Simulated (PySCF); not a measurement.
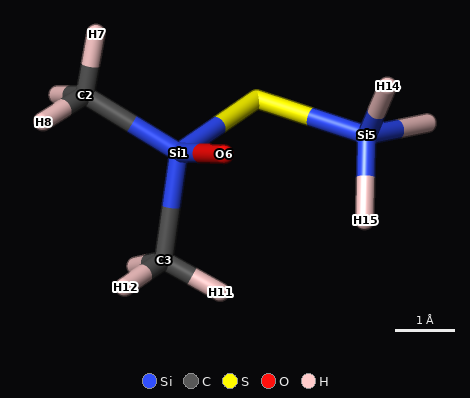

The input geometry (stick view, seen on its broad side; atoms are numbered from 1 in the order of the input).

# C$_{2}$H$_{9}$OSSi$_{2}$: EPR calculation

- system: C$_{2}$H$_{9}$OSSi$_{2}$, multiplicity 2, SMILES C[Si](C)([O])S[SiH3]
- method: UKS B3LYP, IGLO-III on C O S Si, pcH-1 on H, non-relativistic, mean-field spin-orbit, GIAO (PySCF 2.14.0)

Input file:
```
{"job": {"kind": "epr"}, "charge": 0, "multiplicity": 2}
Si    -0.479865    -0.214227     0.230584
C     -1.680778    -0.524332     1.620422
C     -1.165102     0.917156    -1.098450
S      1.341395     0.555110     1.084312
Si     2.693484    -0.123368    -0.451704
O     -0.119533    -1.603696    -0.652592
H     -1.276264    -1.266010     2.324757
H     -2.636542    -0.898142     1.222344
H     -1.869932     0.407369     2.176249
H     -1.396662     1.887432    -0.630535
H     -0.427478     1.080883    -1.896430
H     -2.084417     0.501498    -1.536836
H      3.949006     0.650822    -0.230343
H      2.983827    -1.579341    -0.336924
H      2.157888     0.183679    -1.810366
```

The first line tells a small driver script what to run in PySCF; the rest is the geometry in Å.

Command:
```bash
OMP_NUM_THREADS=1 python <driver script> task.json out
```

The program's output:
```
UKS, coarse grid
  cycle   1  E = -1133.80752231  |g| = 8.99e-01
  cycle   2  E = -1124.32097118  |g| = 2.66e+00
  cycle   3  E = -1133.97382421  |g| = 5.44e-01
  cycle   4  E = -1134.10485003  |g| = 4.81e-01
  cycle   5  E = -1134.19294273  |g| = 2.47e-01
  cycle   6  E = -1134.21199409  |g| = 1.75e-01
  cycle   7  E = -1134.22640520  |g| = 6.84e-02
  cycle   8  E = -1134.22911205  |g| = 1.29e-02
  cycle   9  E = -1134.22921415  |g| = 5.94e-03
  cycle  10  E = -1134.22925167  |g| = 3.02e-03
  cycle  11  E = -1134.22928399  |g| = 2.15e-03
  cycle  12  E = -1134.22932476  |g| = 2.00e-03
  cycle  13  E = -1134.22938734  |g| = 1.83e-03
  cycle  14  E = -1134.22952360  |g| = 1.53e-03
  cycle  15  E = -1134.22956630  |g| = 1.28e-03
  cycle  16  E = -1134.22957000  |g| = 8.73e-04
UKS, final grid
  cycle   1  E = -1134.22955871  |g| = 9.34e-04
  cycle   2  E = -1134.22956266  |g| = 9.91e-04
  cycle   3  E = -1134.22956467  |g| = 7.05e-04
  cycle   4  E = -1134.22957215  |g| = 6.91e-04
  cycle   5  E = -1134.22959132  |g| = 4.33e-04
  cycle   6  E = -1134.22959616  |g| = 2.89e-04
  cycle   7  E = -1134.22959677  |g| = 2.01e-04
  cycle   8  E = -1134.22959783  |g| = 1.18e-04
  cycle   9  E = -1134.22959793  |g| = 4.73e-05
  cycle  10  E = -1134.22959794  |g| = 2.52e-05
  cycle  11  E = -1134.22959794  |g| = 1.18e-05
E = -1134.22959794 Eh   <S^2> = 0.7541 (exact 0.7500)
g shifts (ppm)      1          2          3
  rmc          -282       -282       -282
  gc            -16         51         57
  oz_so         624      11203      41251
  total         326      10973      41027
hyperfine (MHz)  atom isotope    a_iso     a_fc   dipolar eigenvalues
    0  29Si      48.05      48.05     -2.16     -0.36      2.52
    1   13C       4.96       4.96     -1.87     -1.62      3.49
    2   13C      40.46      40.46     -7.83     -7.78     15.61
    3   33S      -2.06      -2.06     -3.34     -3.19      6.52
    4  29Si      -0.01      -0.01     -0.76      0.09      0.67
    5   17O     -38.19     -38.19   -252.51    125.17    127.34
    6    1H      -1.83      -1.83     -2.57     -1.69      4.25
    7    1H      -1.29      -1.29     -2.26     -1.76      4.02
    8    1H       1.56       1.56     -1.70     -1.04      2.75
    9    1H      32.76      32.76     -4.41     -1.52      5.93
   10    1H      -6.04      -6.04     -5.50     -0.98      6.49
   11    1H      -6.12      -6.12     -5.46     -1.19      6.66
   12    1H      -0.26      -0.26     -0.77     -0.68      1.44
   13    1H      -0.44      -0.44     -2.33     -2.20      4.53
   14    1H       1.89       1.89     -2.19     -2.13      4.32
```

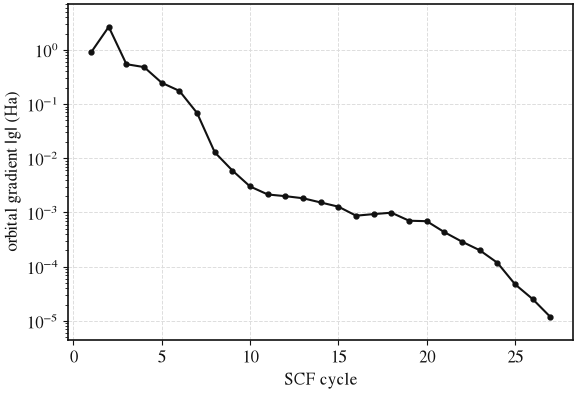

Convergence of the self-consistent field: orbital gradient |g| against the SCF cycle. All cycles printed in the log are drawn one after another.

Summary:

| quantity | value |
| --- | --- |
| outcome | converged |
| total energy | −1134.229598 hartree |
| ⟨S²⟩ | 0.754 |
| isotropic g | 2.0198 |
| hardware | 1 CPU thread, shared host |
| wall time | 98 s |
| peak memory | 1.3 GiB |

Remarks:

Checks after the run noted: orbitally degenerate or nearly so: second-order g, spin-orbit hyperfine and D do not apply.

Hardware used: one thread of Arm Neoverse V2. The machine was shared with other jobs.
